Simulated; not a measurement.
System: Yb₂TlSe₆, space group Immm (No. 71), 9 atoms in the cell, a structure borrowed from another compound.

```cif
data_structure
_symmetry_space_group_name_H-M 'Immm'
_symmetry_Int_Tables_number 71
_cell_length_a 3.9846
_cell_length_b 5.4780
_cell_length_c 21.3561
_cell_angle_alpha 90.000
_cell_angle_beta 90.000
_cell_angle_gamma 90.000
_cell_volume 466.16
loop_
_atom_site_label
_atom_site_type_symbol
_atom_site_symmetry_multiplicity
_atom_site_Wyckoff_symbol
_atom_site_fract_x
_atom_site_fract_y
_atom_site_fract_z
_atom_site_occupancy
Yb1 Yb 4 j 0.50000 0.00000 0.32106 1
Tl1 Tl 2 a 0.00000 0.00000 0.00000 1
Se1 Se 4 i 0.00000 0.00000 0.22596 1
Se2 Se 8 l 0.00000 0.24350 0.39599 1
```

Level of theory: DFT with r2SCAN, PAW plane waves, spin-polarised, 4×5×2 k mesh, 500 eV cutoff.

What Bader charges does it give?

The Bader charges are Yb +1.71 e, Tl +0.64 e and Se from −0.93 to −0.55 e. Summed over the cell, Yb gives up most (3.4 e) and Se takes most (4.1 e). The charges of the Se atoms differ by up to 0.39 e, so they sit on unlike sites. Tl has the largest basins, 29.4 Å³ on average, and Yb the smallest, 14.5 Å³.

The structure was built from a prototype or by substitution, so it need not be a known phase. The atoms aren't at rest in this cell (largest force 0.8 eV/Å), so the relaxed material can differ. Spin-orbit coupling is left out, which matters for Tl and Yb.

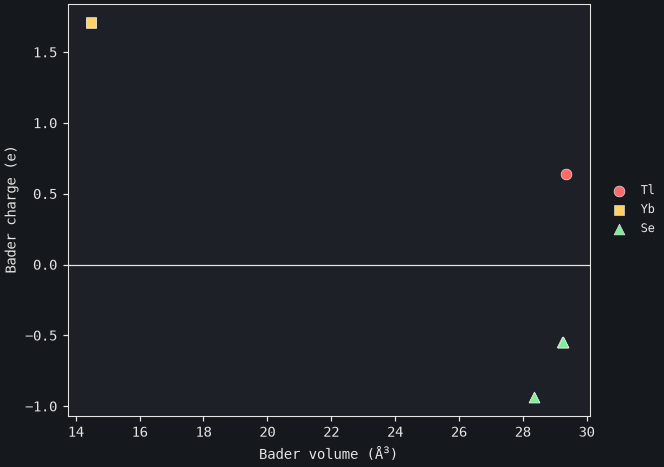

Bader charges of the atoms (positive: electrons lost), against the volumes of their basins.

Time and hardware: the run behind this (9 atoms in its input) took 27 min (wall time) on 2 threads (processor not recorded). The program was a development build.
